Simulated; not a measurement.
## Geometry relaxation of HfN (part 1 of 3)

The run: geometry relaxation of HfN (slab, 4 atoms in the cell). Method and program: DFT, PBE, paw_fr, spin-orbit coupling.

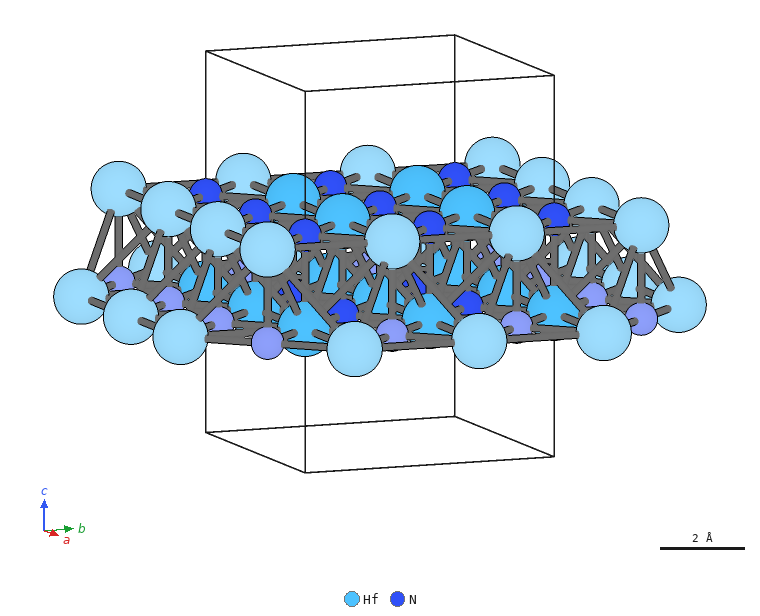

*The structure as given in the input (ball-and-stick view of the 2 × 2 repeat of the cell, with the vacuum cut short, seen slightly off an axis; neighbours outside the cell are drawn fainter).*

Near neighbours in the crystal (not all of them lie inside the picture): Hf has 8 Hf at 3.22 Å and 5 N at 2.27 Å; N has 5 Hf at 2.27 Å.

## The input
```yaml
crystal:
  lattice:
    - [3.2159806212, 0.0, 0.0]
    - [0.0, 3.2159806212, 0.0]
    - [0.0, 0.0, 18.274]
  atoms:
    - { symbol: Hf, position: [0.0, 0.0, 0.437779312] }
    - { symbol: "N", position: [0.5, 0.5, 0.437779312] }
    - { symbol: Hf, position: [0.5, 0.5, 0.562220688] }
    - { symbol: "N", position: [0.0, 0.0, 0.562220688] }
kpoints:
  mp_grid: { grid: [11, 11, 1] }
scf:
  occupations: { method: tetrahedron }
hamiltonian:
  xc: pbe
  pseudopotentials: { kind: paw_fr }
output:
  forces: true
  stress: true
  eigenvalues: true
  write_density: true
  write_potential: true
  elf: true
  volumetric_format: npy
relax:
  f_tol: 0.01
  max_steps: 40
efield:
  axis: 3
  amplitude: 0
  dipole_correction: true
magnetization:
  noncollinear: true
  spin_orbit: true
basis:
  ecutwfc: "250 eV"
```

Launched with:
```bash
dft run input.yaml --threads 1 --pin off --max-ram 3584MiB --backend cpu --events-out ev --progress --plain --runs-dir out
```

## The program's output
```
Warning: relax: with tetrahedron occupations the Hellmann–Feynman forces and the energy need not agree along the walk (scf.occupations.method in the input reference, under Limitations); prefer a smearing scheme for the relaxation and re-run the relaxed geometry with tetrahedron occupations for the final energies/DOS
Warning: output.forces, output.stress, relax.cell or npt_langevin: where a Kohn–Sham band that disperses or a degenerate level is filled in part under the method tetrahedron, the forces or the stress that this run publishes need not agree with its energy (scf.occupations.method in the input reference, under Limitations); prefer a smearing scheme for the forces or the stress
Warning: basis.ecutwfc = 250 eV is below the records' recommended 420 eV, and the density's cutoff is lower with it unless basis.ecutrho_ratio is high enough to keep the records' density cutoff: compare with a run at a higher cutoff
Warning: output.stress: scf.convergence.dr2_threshold = 1e-7 eV (the SCF's general default) is looser than the 4e-10 eV advised for a printed stress (1e-10 eV for each atom of the cell: 4). What an SCF threshold leaves in a stress goes as its square root, and in the free energy as the threshold itself, and one threshold admits the most on a small cell: of the crystals measured, under no hybrid functional and no lock of the moments, on runs that ended without the residual-converged pass, on stresses that held no estimate of that error, the worst erred by over 100 MPa in a component at 1e-7 eV an atom and by under 5 at 1e-10. Every solve of this run answers to scf.convergence.dr2_threshold, and the tensor of one is reported: a single SCF on the reported geometry and on this run's grids (its basis.xc_grid and basis.ecutrho_ratio typed), with scf.convergence.dr2_threshold at 4e-10 eV or tighter, prints it and tightens no other solve. Else set scf.convergence.dr2_threshold to 4e-10 eV or tighter. The threshold is an SCF's pass mark: one that does not reach it within its budget of iterations ends unconverged, or closes short of it on a stop that the run arms, and scf.convergence.dr2_threshold's page says what that costs each kind of run
The last accepted step is kept in [file] (removed where the run ends without a failure and the disk answers)
Engine: dft, x86_64-unknown-linux-gnu
Pseudopotentials: kind: paw_fr
Pseudopotential: Hf, paw_fr, valence charge 26, recommended cutoff 420 eV (normal), Hf.paw#standard-fr
Pseudopotential: N, paw_fr, valence charge 5, recommended cutoff 420 eV (normal), N.paw#standard-fr
Functional definition: PBE
  parameter kappa = 0.804
  parameter beta = 0.06672455060314922
  exchange = pbe_x(kappa = kappa, mu = beta*pi^2/3)
  correlation = pbe_c(beta = beta)
non-collinear run that drives no moment, with spin-orbit: no starting moment large enough to seed its density (crystal.atoms[].spin), no starting occupations that ask for one, no magnetisation constraint and no magnetic field, so the semilocal B_xc is pinned to zero
Crystal: 4 atoms, lattice volume = 188.999 Å³
Basis set: ecut = 250 eV, 1679 PW (Γ), exchange–correlation on 36×36×192 points (8 copies of the dense FFT grid, shifted against one another)
Bands: 76, of which v1, the nominal top of the filled ones, is band 62 counted from 1 (61 counted from 0)
Symmetry: 8 space group operations + 8 with time reversal
k-points: 21 of 121
Projection manifold: j_resolved (fully-relativistic pseudo-atomic orbitals)
Non-local potential: Hf, projectors of the file, l = 0: 3, l = 1: 4, l = 2: 4, l = 3: 6
Non-local potential: N, projectors of the file, l = 0: 2, l = 1: 4, l = 2: 2
PAW form: soft (Blöchl's): semilocal exchange-correlation on the pseudo side does not see the compensation charge
PAW one-centre angular grid: Hf, 590 points (default); XC on 64 Gauss nodes
PAW one-centre angular grid: N, 110 points (default); XC on 64 Gauss nodes
Initial density: superposition of atomic densities (neutral atoms: chi_scale 0, normalization atom)
Initial wavefunctions: pseudopotential atomic-orbital guess
Functional: x = pbe(κ = 0.804, μ = 0.2195149727645171), c = pbe(β = 0.06672455060314922)
SCF iter   1: F=—  HF=-32254.608966 eV  |F-HF|=—  |Δ(HF+E_count)|=         —  Δρ=7.72e-2  dr2=2.09e1  dr2_m=0.00e0 (ungated)  ethr=3.10e-3  |M|=0.00e0 ∫|m|=0.00e0 μB  |m|>n=0.0e0 m-floor=0.0e0 τ_xc=0.0e0  β_m=0.30  p=0.000 e·Å  D=1.12e-13 V/Å  ΔV_dip=-0.00 eV  dr2_dipole=1.57e-11  V_vac-E_F(+/−)=5.99/5.99 eV  ⟨swp⟩=8.0  Hψ=7903  notcnv=0  defer=8
efield: sawtooth ramp at fractional position 0.9500 (placed from the atoms, in the widest stretch of the axis that holds none; the zero of the levels goes with the place), width 0.1000; the density the first Hamiltonian is built on has a dipole p = 0.000 e·Å; the dipole correction subtracts the counter field D = 1.12e-13 V/Å, which shifts the + side's vacuum level by -0.00 eV against the − side's; the planar-averaged density in the ramp window peaks in size at 5.9e-6 e/Å³
preconditioner: auto → none  [metal: no gap  n_scr=40 (ndim 8)  ℏωp=19.8 eV  f_vac=0.647  sad-step TF]
SCF iter   2: F=—  HF=-32250.743715 eV  |F-HF|=—  |Δ(HF+E_count)|=    3.87e0  Δρ=3.82e-2  dr2=7.67e0  dr2_m=0.00e0 (ungated)  ethr=3.10e-3  |M|=0.00e0 ∫|m|=0.00e0 μB  |m|>n=0.0e0 m-floor=0.0e0 τ_xc=0.0e0  β_m=0.30  p=0.000 e·Å  D=3.85e-8 V/Å  ΔV_dip=-0.00 eV  dr2_dipole=4.05e-9  V_vac-E_F(+/−)=5.93/5.93 eV  ⟨swp⟩=2.2  Hψ=2976  notcnv=0  defer=152  κ⁻¹=1.0e0(r=1)
SCF iter   3: F=—  HF=-32248.861639 eV  |F-HF|=—  |Δ(HF+E_count)|=    1.88e0  Δρ=2.15e-2  dr2=5.88e-1  dr2_m=0.00e0 (ungated)  ethr=3.10e-3  |M|=0.00e0 ∫|m|=0.00e0 μB  |m|>n=0.0e0 m-floor=0.0e0 τ_xc=0.0e0  β_m=0.30  p=-0.000 e·Å  D=-4.82e-5 V/Å  ΔV_dip=0.00 eV  dr2_dipole=6.04e-7  V_vac-E_F(+/−)=3.45/3.45 eV  ⟨swp⟩=3.6  Hψ=3400  notcnv=0  defer=120  κ⁻¹=1.3e-1(r=2)
SCF iter   4: F=—  HF=-32248.763888 eV  |F-HF|=—  |Δ(HF+E_count)|=   9.78e-2  Δρ=1.30e-2  dr2=1.79e-1  dr2_m=0.00e0 (ungated)  ethr=9.48e-4  |M|=0.00e0 ∫|m|=0.00e0 μB  |m|>n=0.0e0 m-floor=0.0e0 τ_xc=0.0e0  β_m=0.30  p=0.000 e·Å  D=2.43e-4 V/Å  ΔV_dip=-0.00 eV  dr2_dipole=1.14e-5  V_vac-E_F(+/−)=3.58/3.58 eV  ⟨swp⟩=2.1  Hψ=2274  notcnv=0  defer=116  κ⁻¹=5.9e-3(r=3)
SCF iter   5: F=—  HF=-32248.728133 eV  |F-HF|=—  |Δ(HF+E_count)|=   3.58e-2  Δρ=2.87e-3  dr2=1.32e-2  dr2_m=0.00e0 (ungated)  ethr=2.89e-4  |M|=0.00e0 ∫|m|=0.00e0 μB  |m|>n=0.0e0 m-floor=0.0e0 τ_xc=0.0e0  β_m=0.30  p=-0.003 e·Å  D=-2.91e-3 V/Å  ΔV_dip=0.05 eV  dr2_dipole=1.52e-3  V_vac-E_F(+/−)=3.09/3.04 eV  ⟨swp⟩=3.2  Hψ=2566  notcnv=0  defer=116  κ⁻¹=4.6e-4(r=4)
SCF iter   6: F=—  HF=-32248.733416 eV  |F-HF|=—  |Δ(HF+E_count)|=   5.28e-3  Δρ=2.33e-3  dr2=7.31e-2  dr2_m=0.00e0 (ungated)  ethr=2.12e-5  |M|=0.00e0 ∫|m|=0.00e0 μB  |m|>n=0.0e0 m-floor=0.0e0 τ_xc=0.0e0  β_m=0.30  p=0.013 e·Å  D=1.28e-2 V/Å  ΔV_dip=-0.23 eV  dr2_dipole=2.83e-2  V_vac-E_F(+/−)=2.98/3.21 eV  ⟨swp⟩=4.8  Hψ=2855  notcnv=0  defer=116  κ⁻¹=2.6e-4(r=5)
SCF iter   7: F=—  HF=-32248.728484 eV  |F-HF|=—  |Δ(HF+E_count)|=   4.93e-3  Δρ=1.08e-3  dr2=1.46e-3  dr2_m=0.00e0 (ungated)  ethr=2.12e-5  |M|=0.00e0 ∫|m|=0.00e0 μB  |m|>n=0.0e0 m-floor=0.0e0 τ_xc=0.0e0  β_m=0.30  p=-0.001 e·Å  D=-6.33e-4 V/Å  ΔV_dip=0.01 eV  dr2_dipole=5.52e-5  V_vac-E_F(+/−)=3.13/3.12 eV  ⟨swp⟩=4.0  Hψ=2104  notcnv=0  defer=116  κ⁻¹=6.6e-5(r=6)
SCF iter   8: F=—  HF=-32248.728967 eV  |F-HF|=—  |Δ(HF+E_count)|=   4.83e-4  Δρ=2.56e-4  dr2=8.40e-5  dr2_m=0.00e0 (ungated)  ethr=2.36e-6  |M|=0.00e0 ∫|m|=0.00e0 μB  |m|>n=0.0e0 m-floor=0.0e0 τ_xc=0.0e0  β_m=0.30  p=-0.000 e·Å  D=-2.94e-5 V/Å  ΔV_dip=0.00 eV  dr2_dipole=8.36e-7  V_vac-E_F(+/−)=3.16/3.16 eV  ⟨swp⟩=3.0  Hψ=2959  notcnv=0  defer=116  κ⁻¹=2.3e-6(r=7)
SCF iter   9: F=—  HF=-32248.728811 eV  |F-HF|=—  |Δ(HF+E_count)|=   1.56e-4  Δρ=1.55e-4  dr2=5.64e-5  dr2_m=0.00e0 (ungated)  ethr=1.36e-7  |M|=0.00e0 ∫|m|=0.00e0 μB  |m|>n=0.0e0 m-floor=0.0e0 τ_xc=0.0e0  β_m=0.30  p=0.000 e·Å  D=8.90e-5 V/Å  ΔV_dip=-0.00 eV  dr2_dipole=1.03e-6  V_vac-E_F(+/−)=3.15/3.16 eV  ⟨swp⟩=3.6  Hψ=3081  notcnv=0  defer=118  κ⁻¹=8.2e-7(r=8)
SCF iter  10: F=—  HF=-32248.728910 eV  |F-HF|=—  |Δ(HF+E_count)|=   9.83e-5  Δρ=3.42e-5  dr2=2.87e-6  dr2_m=0.00e0 (ungated)  ethr=9.10e-8  |M|=0.00e0 ∫|m|=0.00e0 μB  |m|>n=0.0e0 m-floor=0.0e0 τ_xc=0.0e0  β_m=0.30  p=-0.000 e·Å  D=-4.57e-6 V/Å  ΔV_dip=0.00 eV  dr2_dipole=2.65e-9  V_vac-E_F(+/−)=3.16/3.16 eV  ⟨swp⟩=3.3  Hψ=2736  notcnv=0  defer=118  κ⁻¹=1.0e-7(r=8)
SCF iter  11: F=-32248.728888 eV  HF=-32248.728888 eV  |F-HF|=7.72e-8  |Δ(HF+E_count)|=   2.14e-5  Δρ=1.44e-5  dr2=2.52e-7  dr2_m=0.00e0 (ungated)  ethr=4.03e-9  |M|=0.00e0 ∫|m|=0.00e0 μB  |m|>n=0.0e0 m-floor=0.0e0 τ_xc=0.0e0  p=-0.000 e·Å  D=-7.37e-6 V/Å  ΔV_dip=0.00 eV  dr2_dipole=1.11e-9  V_vac-E_F(+/−)=3.16/3.16 eV  ⟨swp⟩=10.8  Hψ=12657  notcnv=0
WARN: efield: at this solve's end the planar-averaged density reaches 2.28e-5 e/Å³ inside the ramp window [0.8953, 0.1047] (bound 1e-5 e/Å³); by the running means of the window's planes the mean density over a ramp is at most 1.83e-5 e/Å³, which is held to the bound (the quickstart, § The vacuum guard, A window that rings); the window's nearer edge stands 6.09 Å from this solve's nearest atom along the axis. Its work functions, free energy, forces, stress, dipole, levels and responses can be off, and this figure does not tell by how much. A short vacuum, a low `basis.ecutwfc` or `basis.ecutrho_ratio` and negative occupations (`scf.occupations.method`) can put density there. See the manual's quickstart, § The vacuum guard
SCF 1 converged in 11 iterations: F = -32248.728888 eV  dr2 = 2.52e-7
  Residual-converged pass: ⟨swp⟩=1.0  Hψ=1680  notcnv=0  max |occ|·‖R‖ = 6.9e-9 eV (tolerance 1.0e-8 eV)  dr2=2.52e-7  dr2_m=0.00e0 (ungated)  dr2_onsite=1.81e-7  max |Δocc| = 3.2e-11
  greatest PAW one-centre occupation: 0.998 electrons in one spin orbital (limit 2), on the Hf atom at site 0 (counted from 0), in its partial waves of l = 0
relax step   1: F+E_penalty+E_count = -32248.72888814 eV  Δ(F+E_penalty+E_count) = +0.000e0 eV  max|allowed force component| = 1.052e0 eV/Å  Δτ_max = 0.0000 Å  (11 SCF iters, dr2 threshold 2.50e-6 eV, accepted)
Projection manifold: j_resolved (fully-relativistic pseudo-atomic orbitals)
Initial density: handed on by an earlier stage of this run
Initial wavefunctions: those handed on with the density
iter 1 solved again at ethr=3.94e-4 eV; its pass at ethr=3.10e-3 eV (dr2=2.45e-1 eV) is discarded
SCF iter   1: F=—  HF=-32248.790287 eV  |F-HF|=—  |Δ(HF+E_count)|=         —  Δρ=9.54e-3  dr2=2.50e-1  dr2_m=0.00e0 (ungated)  ethr=3.94e-4  |M|=0.00e0 ∫|m|=0.00e0 μB  |m|>n=0.0e0 m-floor=0.0e0 τ_xc=0.0e0  β_m=0.30  p=-0.000 e·Å  D=-7.37e-6 V/Å  ΔV_dip=0.00 eV  dr2_dipole=3.21e-10  V_vac-E_F(+/−)=3.36/3.36 eV  ⟨swp⟩=1.9  Hψ=6628  notcnv=0  defer=104
efield: sawtooth ramp at fractional position 0.9500 (handed on by an earlier solve), width 0.1000; the density the first Hamiltonian is built on has a dipole p = -0.000 e·Å; the dipole correction subtracts the counter field D = -7.37e-6 V/Å, which shifts the + side's vacuum level by +0.00 eV against the − side's; the planar-averaged density in the ramp window peaks in size at 2.5e-5 e/Å³
preconditioner: auto → none  [metal: no gap  n_scr=40 (ndim 8)  ℏωp=19.8 eV  f_vac=0.685]
SCF iter   2: F=—  HF=-32248.744698 eV  |F-HF|=—  |Δ(HF+E_count)|=   4.56e-2  Δρ=6.34e-3  dr2=3.09e-2  dr2_m=0.00e0 (ungated)  ethr=3.94e-4  |M|=0.00e0 ∫|m|=0.00e0 μB  |m|>n=0.0e0 m-floor=0.0e0 τ_xc=0.0e0  β_m=0.30  p=0.000 e·Å  D=6.76e-8 V/Å  ΔV_dip=-0.00 eV  dr2_dipole=4.00e-9  V_vac-E_F(+/−)=2.70/2.70 eV  ⟨swp⟩=3.2  Hψ=2252  notcnv=0  defer=104  κ⁻¹=1.0e0(r=1)
SCF iter   3: F=—  HF=-32248.743278 eV  |F-HF|=—  |Δ(HF+E_count)|=   1.42e-3  Δρ=4.36e-3  dr2=1.33e-2  dr2_m=0.00e0 (ungated)  ethr=4.98e-5  |M|=0.00e0 ∫|m|=0.00e0 μB  |m|>n=0.0e0 m-floor=0.0e0 τ_xc=0.0e0  β_m=0.30  p=-0.000 e·Å  D=-2.54e-5 V/Å  ΔV_dip=0.00 eV  dr2_dipole=6.75e-9  V_vac-E_F(+/−)=2.65/2.65 eV  ⟨swp⟩=2.0  Hψ=2345  notcnv=0  defer=156  κ⁻¹=1.9e-2(r=2)
SCF iter   4: F=—  HF=-32248.745064 eV  |F-HF|=—  |Δ(HF+E_count)|=   1.79e-3  Δρ=8.27e-4  dr2=9.12e-4  dr2_m=0.00e0 (ungated)  ethr=2.15e-5  |M|=0.00e0 ∫|m|=0.00e0 μB  |m|>n=0.0e0 m-floor=0.0e0 τ_xc=0.0e0  β_m=0.30  p=0.000 e·Å  D=5.71e-5 V/Å  ΔV_dip=-0.00 eV  dr2_dipole=2.78e-7  V_vac-E_F(+/−)=2.46/2.46 eV  ⟨swp⟩=3.0  Hψ=2684  notcnv=0  defer=156  κ⁻¹=5.8e-4(r=3)
SCF iter   5: F=—  HF=-32248.744886 eV  |F-HF|=—  |Δ(HF+E_count)|=   1.78e-4  Δρ=5.08e-4  dr2=2.17e-4  dr2_m=0.00e0 (ungated)  ethr=1.47e-6  |M|=0.00e0 ∫|m|=0.00e0 μB  |m|>n=0.0e0 m-floor=0.0e0 τ_xc=0.0e0  β_m=0.30  p=-0.000 e·Å  D=-2.20e-4 V/Å  ΔV_dip=0.00 eV  dr2_dipole=3.62e-6  V_vac-E_F(+/−)=2.50/2.50 eV  ⟨swp⟩=3.0  Hψ=2099  notcnv=0  defer=156  κ⁻¹=5.8e-4(r=4)
SCF iter   6: F=—  HF=-32248.744945 eV  |F-HF|=—  |Δ(HF+E_count)|=   5.90e-5  Δρ=1.33e-4  dr2=1.80e-4  dr2_m=0.00e0 (ungated)  ethr=3.51e-7  |M|=0.00e0 ∫|m|=0.00e0 μB  |m|>n=0.0e0 m-floor=0.0e0 τ_xc=0.0e0  β_m=0.30  p=0.001 e·Å  D=8.15e-4 V/Å  ΔV_dip=-0.01 eV  dr2_dipole=5.15e-5  V_vac-E_F(+/−)=2.49/2.50 eV  ⟨swp⟩=3.5  Hψ=2912  notcnv=0  defer=154  κ⁻¹=5.1e-4(r=5)
SCF iter   7: F=-32248.744929 eV  HF=-32248.744929 eV  |F-HF|=7.91e-7  |Δ(HF+E_count)|=   1.60e-5  Δρ=7.87e-5  dr2=7.75e-6  dr2_m=0.00e0 (ungated)  ethr=1.11e-7  |M|=0.00e0 ∫|m|=0.00e0 μB  |m|>n=0.0e0 m-floor=0.0e0 τ_xc=0.0e0  p=-0.000 e·Å  D=-5.42e-5 V/Å  ΔV_dip=0.00 eV  dr2_dipole=2.28e-7  V_vac-E_F(+/−)=2.49/2.49 eV  ⟨swp⟩=10.1  Hψ=14320  notcnv=0
WARN: efield: at this solve's end the planar-averaged density reaches 1.09e-5 e/Å³ inside the ramp window [0.8953, 0.1047] (bound 1e-5 e/Å³), and 6.41e-6 e/Å³ on another of its planes; the window's nearer edge stands 6.01 Å from this solve's nearest atom along the axis. Its work functions, free energy, forces, stress, dipole, levels and responses can be off, and this figure does not tell by how much. A short vacuum, a low `basis.ecutwfc` or `basis.ecutrho_ratio` and negative occupations (`scf.occupations.method`) can put density there. See the manual's quickstart, § The vacuum guard
SCF 2 converged in 7 iterations: F = -32248.744929 eV  dr2 = 7.75e-6
[... from here on the iterations of each SCF are left out, up to the last one ...]
relax step   2: F+E_penalty+E_count = -32248.74492866 eV  Δ(F+E_penalty+E_count) = -1.604e-2 eV  max|allowed force component| = 8.547e-1 eV/Å  Δτ_max = 0.1445 Å  (7 SCF iters, dr2 threshold 6.91e-5 eV, accepted)
Projection manifold: j_resolved (fully-relativistic pseudo-atomic orbitals)
efield: sawtooth ramp at fractional position 0.9500 (handed on by an earlier solve), width 0.1000; the density the first Hamiltonian is built on has a dipole p = -0.000 e·Å; the dipole correction subtracts the counter field D = -5.42e-5 V/Å, which shifts the + side's vacuum level by +0.00 eV against the − side's; the planar-averaged density in the ramp window peaks in size at 1.3e-5 e/Å³
preconditioner: auto → none  [metal: no gap  n_scr=40 (ndim 8)  ℏωp=19.8 eV  f_vac=0.678]
WARN: efield: at this solve's end the planar-averaged density reaches 1.75e-5 e/Å³ inside the ramp window [0.8953, 0.1047] (bound 1e-5 e/Å³); the window's nearer edge stands 6.03 Å from this solve's nearest atom along the axis. Its work functions, free energy, forces, stress, dipole, levels and responses can be off, and this figure does not tell by how much. A short vacuum, a low `basis.ecutwfc` or `basis.ecutrho_ratio` and negative occupations (`scf.occupations.method`) can put density there. See the manual's quickstart, § The vacuum guard
SCF 3 converged in 7 iterations: F = -32248.804262 eV  dr2 = 1.38e-6
```

Run time: the run behind this (4 atoms in its input) took 2.1 min (wall time) on one thread of Intel Xeon Platinum 8488C (Sapphire Rapids), with a peak memory of 0.72 GiB. The host was shared with other jobs. The program was a development build.
